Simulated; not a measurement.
**C₄H₁₆N₄Ni···NH₃···NH₃ (charge +2): density, localisation and related maps**

Input file:

```
crystal:
  periodic: [false, false, false]
  atoms:
    - {symbol: Ni, position_ang: [0.328712, 0.330558, -0.000282]}
    - {symbol: N, position_ang: [-1.750695, -0.241687, 3.410165]}
    - {symbol: H, position_ang: [-2.525599, 0.330360, 3.782533]}
    - {symbol: H, position_ang: [-0.960712, -0.060168, 4.048921]}
    - {symbol: H, position_ang: [-2.029365, -1.214200, 3.616454]}
    - {symbol: N, position_ang: [-0.231282, -1.748044, -3.416326]}
    - {symbol: H, position_ang: [-1.230868, -1.838647, -3.657026]}
    - {symbol: H, position_ang: [0.191969, -2.633316, -3.737864]}
    - {symbol: H, position_ang: [0.126895, -1.034661, -4.069943]}
    - {symbol: N, position_ang: [2.186775, 0.487476, -0.570428]}
    - {symbol: C, position_ang: [2.574554, 1.933039, -0.593205]}
    - {symbol: C, position_ang: [1.918204, 2.579649, 0.611363]}
    - {symbol: N, position_ang: [0.474110, 2.186984, 0.576936]}
    - {symbol: H, position_ang: [2.788895, -0.016303, 0.105325]}
    - {symbol: H, position_ang: [2.391257, 0.052937, -1.484923]}
    - {symbol: H, position_ang: [3.675990, 2.064779, -0.585921]}
    - {symbol: H, position_ang: [2.193683, 2.374984, -1.536556]}
    - {symbol: H, position_ang: [2.355476, 2.194195, 1.555018]}
    - {symbol: H, position_ang: [2.046117, 3.681497, 0.611913]}
    - {symbol: H, position_ang: [-0.026727, 2.789339, -0.100979]}
    - {symbol: H, position_ang: [0.032167, 2.387602, 1.488860]}
    - {symbol: N, position_ang: [-1.474152, 0.157051, 0.633516]}
    - {symbol: C, position_ang: [-2.105205, -1.043779, 0.012811]}
    - {symbol: C, position_ang: [-1.030448, -2.111374, -0.021506]}
    - {symbol: N, position_ang: [0.165743, -1.470627, -0.641164]}
    - {symbol: H, position_ang: [-1.488577, 0.029363, 1.718517]}
    - {symbol: H, position_ang: [-2.066341, 0.983952, 0.453830]}
    - {symbol: H, position_ang: [-3.000155, -1.366918, 0.584635]}
    - {symbol: H, position_ang: [-2.439370, -0.791278, -1.014092]}
    - {symbol: H, position_ang: [-0.776125, -2.444913, 1.005175]}
    - {symbol: H, position_ang: [-1.347272, -3.007719, -0.594720]}
    - {symbol: H, position_ang: [0.036099, -1.481638, -1.726376]}
    - {symbol: H, position_ang: [0.996256, -2.058515, -0.464688]}
basis:
  gaussian: {orbitals: def2-TZVP, initial_orbitals: start.molden}
total_charge: 2
hamiltonian: {xc: pbe0, dispersion: d4}
scf: {omitted_lower_state_checks: [starts]}
output: {orbitals: {seedname: orbitals}}
```

Launched as:

```sh
dft run in.yaml --threads 8 --pin off --events-out ev --progress --plain --max-ram 19148MiB
```

Geometry: PBE-D4/def2-SVP.

Computed with RKS PBE0-D4/def2-TZVP.

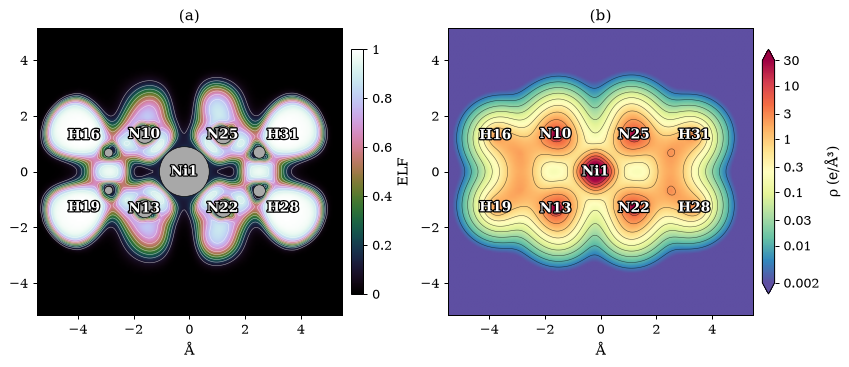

Figure 1. (a) electron localisation function; (b) total electron density on the plane of atoms N10, Ni1 and N13. Grey discs cover the atomic cores in the ELF map.

Q: Describe what can be read from this map.

A: Atoms in the plane: Ni, N and H.
Ni–N (1.92 Å): ρ is about 0.75 e/Å³ halfway; the ELF peaks at about 0.95 in the valence shell of N, 0.6 Å from its nucleus, and is about 0.35 at the midpoint.

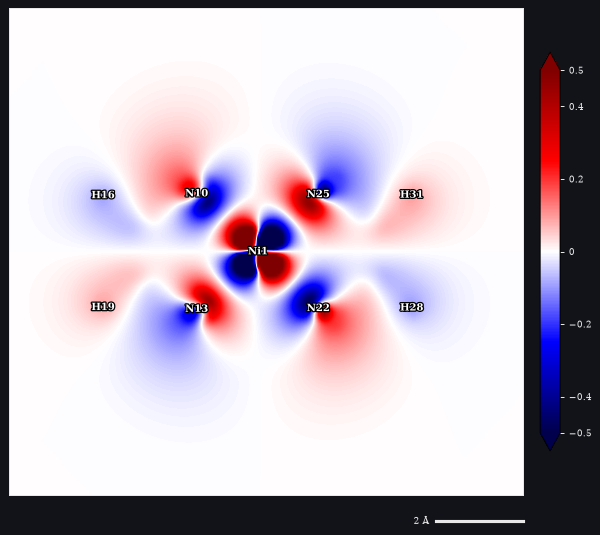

Figure 2. The LUMO on the plane of atoms N10, Ni1 and N13 (values in Å⁻³ᐟ²; the overall sign is arbitrary).

Q: Where does this orbital lie, and at what energy?

A: Its weight (Hirshfeld) is mainly on Ni1 (about 65 %), N25 (about 10 %), N22 (about 10 %) and N13 (about 5 %). Its energy is −8.62 eV.

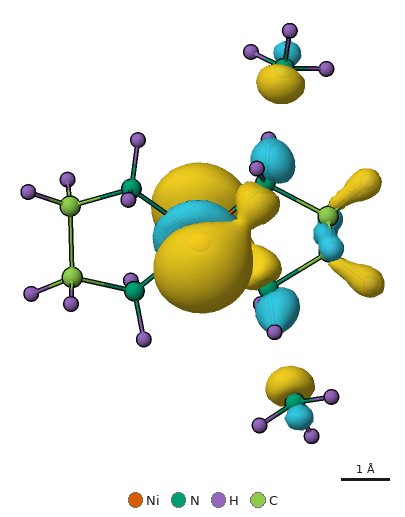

Figure 3. One frontier orbital at ±0.08 Å⁻³ᐟ² (yellow and cyan are the two phases), seen across its widest extent.

Q: Which orbital is it: HOMO or LUMO?

A: The HOMO, at −14.45 eV. Its weight (Hirshfeld) is mainly on Ni1 (about 80 %).

Cost: the PBE0-D4/def2-TZVP single point behind this (33 atoms in its input) took 18 s of wall time on 8 threads of Arm Neoverse V1. The host was shared, so the time is rough. The program was a development build.
